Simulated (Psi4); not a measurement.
AlH3Cl (charge −1): field calculation

System: AlH3Cl, charge −1.
Method: MP2/aug-cc-pVTZ, RHF, sfX2C, in an applied electric field (Psi4 1.11).

The geometry comes from this level: GFN2-xTB.

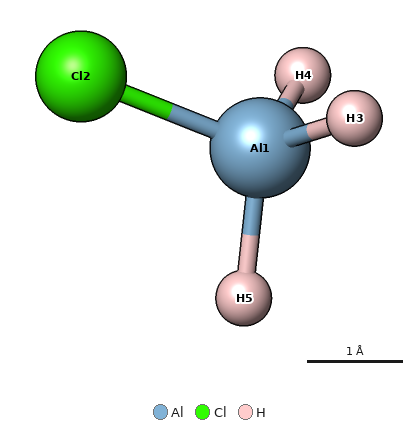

Fig. 1: The structure as given in the input (ball-and-stick view, seen at a tilt; atoms are numbered from 1 in the order of the input). Sticks mark near contacts. Bond lengths as drawn: Al–Cl 2.10 Å and Al–H 1.61 Å.

Input (input.dat)
```
memory 1.6 GB

molecule {
  -1 1
  Al
  Cl 1 r2
  H 1 r3 2 a3
  H 1 r4 3 a4 2 d4
  H 1 r5 4 a5 3 d5

  r2 = 2.09758
  r3 = 1.608541
  a3 = 106.98249
  r4 = 1.60803
  a4 = 111.81093
  d4 = 116.84891
  r5 = 1.608298
  a5 = 111.83844
  d5 = -126.15959
  symmetry c1
  no_reorient
  no_com
}

set scf_type df
set freeze_core true
set mp2_type df
set perturb_h true
set perturb_with dipole
set perturb_dipole [0.005, -0.0, -0.0]
set relativistic x2c

result = energy('mp2/aug-cc-pVTZ')
print_variables()
```

Run on 1 thread of AMD EPYC (Zen 5), 176 GiB of memory available, shared host.

Launched with:
```bash
psi4 -n 1 input.dat output.dat
```

Output
```
Psi4 1.11 release

Relativistic analytic gradients are not implemented yet, re-routing to finite differences.

   => Loading Basis Set <=

    Name: AUG-CC-PVTZ
    Role: ORBITAL
    Keyword: BASIS

         ---------------------------------------------------------
                                   SCF
                              RHF Reference
                        1 Threads,   1525 MiB Core
         ---------------------------------------------------------

  ==> Geometry <==

    Molecular point group: c1
    Full point group: C1

    Geometry (in Angstrom), charge = -1, multiplicity = 1:

       Center              X                  Y                   Z               Mass
    ------------   -----------------  -----------------  -----------------  -----------------
         AL           0.000000777712    -0.000044350788    -1.106990644254    26.981538530000
         CL           0.000000777712    -0.000044350788     0.990589355746    34.968852682000
         H            0.000000777712     1.538354710399    -1.576812394731     1.007825032230
         H           -1.331982564062    -0.768384942029    -1.577345397594     1.007825032230
         H            1.331933980897    -0.767243552446    -1.580257782382     1.007825032230

  Running in c1 symmetry.

  Rotational constants: A =      2.35793  B =      0.21480  C =      0.21479 [cm^-1]
  Rotational constants: A =  70688.82105  B =   6439.55766  C =   6439.22135 [MHz]
  Nuclear repulsion =   78.196684359834464

  Charge       = -1
  Multiplicity = 1
  Electrons    = 34
  Nalpha       = 17
  Nbeta        = 17

  ==> Algorithm <==

  SCF Algorithm Type is DF.
  DIIS enabled.
  MOM disabled.
  Fractional occupation disabled.
  Guess Type is SAD.
  Energy threshold   = 1.00e-08
  Density threshold  = 1.00e-08
  Integral threshold = 1.00e-12

  ==> Primary Basis <==

  Basis Set: AUG-CC-PVTZ
    Blend: AUG-CC-PVTZ
    Number of shells: 59
    Number of basis functions: 169
    Number of Cartesian functions: 193
    Spherical Harmonics?: true
    Max angular momentum: 3

   => Loading Basis Set <=

    Name: (AUG-CC-PVTZ AUX)
    Role: JKFIT
    Keyword: DF_BASIS_SCF

   => Loading Basis Set <=

    Name: (AUG-CC-PVTZ AUX)
    Role: DECON
    Keyword: BASIS_RELATIVISTIC

  ==> Integral Setup <==

  DFHelper Memory: AOs need 0.099 GiB; user supplied 1.118 GiB.
  SCF_SUBTYPE=INCORE selected. In-core MEM_DF algorithm will be used.
  Using in-core AOs.

  ==> MemDFJK: Density-Fitted J/K Matrices <==

    J tasked:                   Yes
    K tasked:                   Yes
    wK tasked:                   No
    Memory [MiB]:              1144
    Algorithm:                 Core
    Schwarz Cutoff:           1E-12
    Mask sparsity (%):       0.0000
    Fitting Condition:        1E-10

   => Auxiliary Basis Set <=

  Basis Set: (AUG-CC-PVTZ AUX)
    Blend: AUG-CC-PVTZ-JKFIT
    Number of shells: 126
    Number of basis functions: 430
    Number of Cartesian functions: 525
    Spherical Harmonics?: true
    Max angular momentum: 4

 OEINTS: Using relativistic (X2C) overlap, kinetic, and potential integrals.
  Perturbing V by 0.005000 mu(x).

  perturb_with = DIPOLE         ------------------------------------------------------------
         Spin-Free X2C Integrals at the One-Electron Level (SFX2C-1e)
         ------------------------------------------------------------

  ==> X2C Options <==

    Computational Basis: AUG-CC-PVTZ
    X2C Basis: (AUG-CC-PVTZ AUX)
    The X2C Hamiltonian will be computed in the X2C Basis

    Perturbing V by 0.005000 mu(x).

    Comparing only 169 out of 225 elements of H_Dirac

    The 1-norm of |H_X2C - H_Dirac| is: 71.523412795060

    WARNING: The X2C and Dirac Hamiltonians have substatially different eigenvalues!
             This is probably caused by the recontraction of the basis set.

  Minimum eigenvalue in the overlap matrix is 1.8588009413E-04.
  Reciprocal condition number of the overlap matrix is 2.1421077791E-05.
    Using symmetric orthogonalization.

  ==> Pre-Iterations <==

  SCF Guess: Superposition of Atomic Densities via on-the-fly atomic UHF (no occupation information).

   -------------------------
    Irrep   Nso     Nmo
   -------------------------
     A        169     169
   -------------------------
    Total     169     169
   -------------------------

  ==> Iterations <==

                           Total Energy        Delta E     RMS |[F,P]|

   @DF-RHF iter SAD:  -704.22695710354344   -7.04227e+02   0.00000e+00
   @DF-RHF iter   1:  -704.88847777252806   -6.61521e-01   1.41801e-03 DIIS/ADIIS
   @DF-RHF iter   2:  -704.92252026282108   -3.40425e-02   5.02458e-04 DIIS/ADIIS
   @DF-RHF iter   3:  -704.92562963029843   -3.10937e-03   7.59978e-05 DIIS
   @DF-RHF iter   4:  -704.92590675138194   -2.77121e-04   1.72024e-05 DIIS
   @DF-RHF iter   5:  -704.92592281352245   -1.60621e-05   3.84136e-06 DIIS
   @DF-RHF iter   6:  -704.92592340531473   -5.91792e-07   1.02583e-06 DIIS
   @DF-RHF iter   7:  -704.92592345373782   -4.84231e-08   2.02368e-07 DIIS
   @DF-RHF iter   8:  -704.92592345585149   -2.11367e-09   4.92876e-08 DIIS
   @DF-RHF iter   9:  -704.92592345595097   -9.94760e-11   1.43012e-08 DIIS
   @DF-RHF iter  10:  -704.92592345595835   -7.38964e-12   2.04926e-09 DIIS
  Energy and wave function converged.

  ==> Post-Iterations <==

    Orbital Energies [Eh]
    ---------------------

    Doubly Occupied:

       1A   -105.004209     2A    -58.379610     3A    -10.407031
       4A     -7.820265     5A     -7.819486     6A     -7.819484
       7A     -4.680661     8A     -2.980153     9A     -2.978485
      10A     -2.978306    11A     -0.881208    12A     -0.389664
      13A     -0.283065    14A     -0.281818    15A     -0.278073
      16A     -0.207359    17A     -0.200904

    Virtual:

      18A      0.101667    19A      0.118230    20A      0.122238
      21A      0.162714    22A      0.182126    23A      0.194650
      24A      0.212184    25A      0.219827    26A      0.230327
      27A      0.237346    28A      0.247665    29A      0.254518
      30A      0.263707    31A      0.276239    32A      0.278335
      33A      0.345006    34A      0.369163    35A      0.384558
      36A      0.394908    37A      0.395959    38A      0.415780
      39A      0.431267    40A      0.452537    41A      0.457871
      42A      0.468693    43A      0.490909    44A      0.494043
      45A      0.496604    46A      0.510463    47A      0.548511
      48A      0.552008    49A      0.553115    50A      0.593208
      51A      0.593452    52A      0.599647    53A      0.602950
      54A      0.613316    55A      0.619774    56A      0.630523
      57A      0.632035    58A      0.638596    59A      0.660466
      60A      0.681622    61A      0.681976    62A      0.744424
      63A      0.744800    64A      0.817226    65A      0.842195
      66A      0.849593    67A      0.858758    68A      0.951372
      69A      0.991913    70A      0.993916    71A      1.012441
      72A      1.013760    73A      1.083046    74A      1.084631
      75A      1.092757    76A      1.100495    77A      1.104422
      78A      1.130711    79A      1.130802    80A      1.199393
      81A      1.200324    82A      1.201173    83A      1.201880
      84A      1.224305    85A      1.231020    86A      1.233856
      87A      1.262717    88A      1.282351    89A      1.283315
      90A      1.286198    91A      1.291226    92A      1.293831
      93A      1.358972    94A      1.365312    95A      1.367590
      96A      1.411275    97A      1.412525    98A      1.428811
      99A      1.442746   100A      1.456509   101A      1.460208
     102A      1.464737   103A      1.488727   104A      1.533711
     105A      1.605767   106A      1.639011   107A      1.646108
     108A      1.650653   109A      1.692949   110A      1.693907
     111A      1.912681   112A      1.913235   113A      1.949178
     114A      1.953519   115A      1.997019   116A      2.007973
     117A      2.028303   118A      2.032947   119A      2.036085
     120A      2.167913   121A      2.251556   122A      2.258924
     123A      2.790080   124A      2.790171   125A      2.882426
     126A      2.882546   127A      2.951471   128A      3.037721
     129A      3.037835   130A      3.106746   131A      3.108173
     132A      3.184090   133A      3.308456   134A      3.326856
     135A      3.327571   136A      3.396755   137A      3.396882
     138A      3.445198   139A      3.494125   140A      3.495347
     141A      3.618613   142A      3.623785   143A      3.777245
     144A      4.228716   145A      4.229341   146A      4.240991
     147A      4.247896   148A      4.262069   149A      4.264363
     150A      4.275219   151A      4.309946   152A      4.315873
     153A      4.358562   154A      4.384598   155A      4.393002
     156A      4.442933   157A      4.579483   158A      4.581198
     159A      4.630747   160A      4.667629   161A      4.710794
     162A      4.713782   163A      4.786416   164A      4.789175
     165A      4.801183   166A      5.187855   167A      5.195880
     168A      5.755012   169A      6.611624

    Final Occupation by Irrep:
              A
    DOCC [    17 ]
    NA   [    17 ]
    NB   [    17 ]

  @DF-RHF Final Energy:  -704.92592345595835

   => Energetics <=

    Nuclear Repulsion Energy =             78.1966843598344639
    One-Electron Energy =               -1139.4656544927554478
    Two-Electron Energy =                 356.3430466769626719
    Total Energy =                       -704.9259234559582410

Computation Completed

Properties will be evaluated at   0.000000,   0.000000,   0.000000 [a0]

Properties computed using the SCF density matrix

 Multipole Moments:

 ------------------------------------------------------------------------------------
     Multipole            Electronic (a.u.)      Nuclear  (a.u.)        Total (a.u.)
 ------------------------------------------------------------------------------------

 L = 1.  Multiply by 2.5417464519 to convert [e a0] to [Debye]
 Dipole X            :         -0.2653885           -0.0000462           -0.2654348
 Dipole Y            :         -0.0045787            0.0026375           -0.0019412
 Dipole Z            :          5.5126415           -4.3185437            1.1940978
 Magnitude           :                                                    1.2232453

 ------------------------------------------------------------------------------------

	total time  =          2 seconds =       0.03 minutes

  //>>>>>>>>>>>>>>>>>>>>>>>>>>>>>>>>>>>//
  //               DFMP2               //
  //<<<<<<<<<<<<<<<<<<<<<<<<<<<<<<<<<<<//

   => Loading Basis Set <=

    Name: (AUG-CC-PVTZ AUX)
    Role: RIFIT
    Keyword: DF_BASIS_MP2

	 --------------------------------------------------------
	                          DF-MP2
	      2nd-Order Density-Fitted Moller-Plesset Theory
	              RMP2 Wavefunction,   1 Threads

	 --------------------------------------------------------

   => Auxiliary Basis Set <=

  Basis Set: (AUG-CC-PVTZ AUX)
    Blend: AUG-CC-PVTZ-RI
    Number of shells: 116
    Number of basis functions: 432
    Number of Cartesian functions: 547
    Spherical Harmonics?: true
    Max angular momentum: 4

	 --------------------------------------------------------
	                 NBF =   169, NAUX =   432
	 --------------------------------------------------------
	   CLASS    FOCC     OCC    AOCC    AVIR     VIR    FVIR
	   PAIRS      10      17       7     152     152       0
	 --------------------------------------------------------

	-----------------------------------------------------------
	 ==================> DF-MP2 Energies <====================
	-----------------------------------------------------------
	 Reference Energy          =    -704.9259234559583547 [Eh]
	 Singles Energy            =      -0.0000000000000000 [Eh]
	 Same-Spin Energy          =      -0.0615091646611811 [Eh]
	 Opposite-Spin Energy      =      -0.2510093374378759 [Eh]
	 Correlation Energy        =      -0.3125185020990570 [Eh]
	 Total Energy              =    -705.2384419580573649 [Eh]
	-----------------------------------------------------------
	 ================> DF-SCS-MP2 Energies <==================
	-----------------------------------------------------------
	 SCS Same-Spin Scale       =       0.3333333333333333 [-]
	 SCS Opposite-Spin Scale   =       1.2000000000000000 [-]
	 SCS Same-Spin Energy      =      -0.0205030548870604 [Eh]
	 SCS Opposite-Spin Energy  =      -0.3012112049254511 [Eh]
	 SCS Correlation Energy    =      -0.3217142598125114 [Eh]
	 SCS Total Energy          =    -705.2476377157709067 [Eh]
	-----------------------------------------------------------

	total time  =          1 seconds =       0.02 minutes

  Variable Map:
  ----------------------------------------------------------------------------
  "CURRENT CORRELATION ENERGY"           =>      -0.312518502099
  "CURRENT ENERGY"                       =>    -705.238441958057
  "CURRENT REFERENCE ENERGY"             =>    -704.925923455958
  "CUSTOM SCS-MP2 CORRELATION ENERGY"    =>      -0.321714259813
  "CUSTOM SCS-MP2 TOTAL ENERGY"          =>    -705.247637715771
  "DD SOLVATION ENERGY"                  =>       0.000000000000
  "HF KINETIC ENERGY"                    =>     697.737387957890
  "HF POTENTIAL ENERGY"                  =>   -1402.663311413849
  "HF TOTAL ENERGY"                      =>    -704.925923455958
  "HF VIRIAL RATIO"                      =>       2.010302637672
  "MP2 CORRELATION ENERGY"               =>      -0.312518502099
  "MP2 DOUBLES ENERGY"                   =>      -0.312518502099
  "MP2 OPPOSITE-SPIN CORRELATION ENERGY" =>      -0.251009337438
  "MP2 SAME-SPIN CORRELATION ENERGY"     =>      -0.061509164661
  "MP2 SINGLES ENERGY"                   =>      -0.000000000000
  "MP2 TOTAL ENERGY"                     =>    -705.238441958057
  "NUCLEAR REPULSION ENERGY"             =>      78.196684359834
  "ONE-ELECTRON ENERGY"                  =>   -1139.465654492755
  "PCM POLARIZATION ENERGY"              =>       0.000000000000
  "PE ENERGY"                            =>       0.000000000000
  "SCF ITERATION ENERGY"                 =>    -704.925923455958
  "SCF ITERATIONS"                       =>      10.000000000000
  "SCF TOTAL ENERGY"                     =>    -704.925923455958
  "SCS-MP2 CORRELATION ENERGY"           =>      -0.321714259813
  "SCS-MP2 TOTAL ENERGY"                 =>    -705.247637715771
  "TWO-ELECTRON ENERGY"                  =>     356.343046676963

  Array Variable Map:
  ----------------------------------------------------------------------------
  "CURRENT DIPOLE"                       =>      -0.265434781299 ... 1.194097827482 1 by 3
  "SCF DIPOLE"                           =>      -0.265434781299 ... 1.194097827482 1 by 3
  "SCF TOTAL ENERGIES"                   =>    -704.226957103543 ... -704.925923455958 1 by 11

    Psi4 run time: 0:00:02.75
```

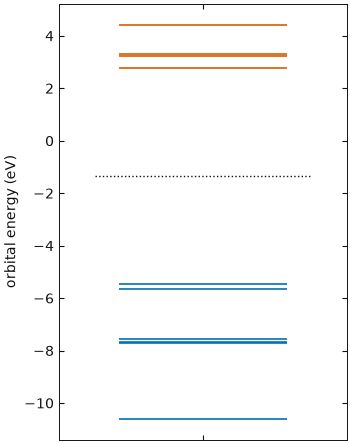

Fig. 2: Orbital energies near the frontier (SCF reference); the dotted line parts filled from empty levels, and levels within 0.02 eV of each other stand side by side. Highest filled −5.47 eV, lowest empty 2.77 eV, 8.24 eV apart.

Results in brief

```json
{"quantity": "outcome", "value": "converged"}
{"quantity": "total energy", "value": "−705.238442 hartree"}
{"quantity": "SCF energy", "value": "−704.925923 hartree"}
{"quantity": "MP2 energy", "value": "−705.238442 hartree"}
{"quantity": "correlation energy", "value": "−0.312519 hartree"}
{"quantity": "basis functions", "value": "169"}
{"quantity": "HOMO of the SCF reference", "value": "−5.47 eV"}
{"quantity": "LUMO of the SCF reference", "value": "2.77 eV"}
{"quantity": "wall time", "value": "3.9 s"}
{"quantity": "peak memory", "value": "0.39 GiB"}
```
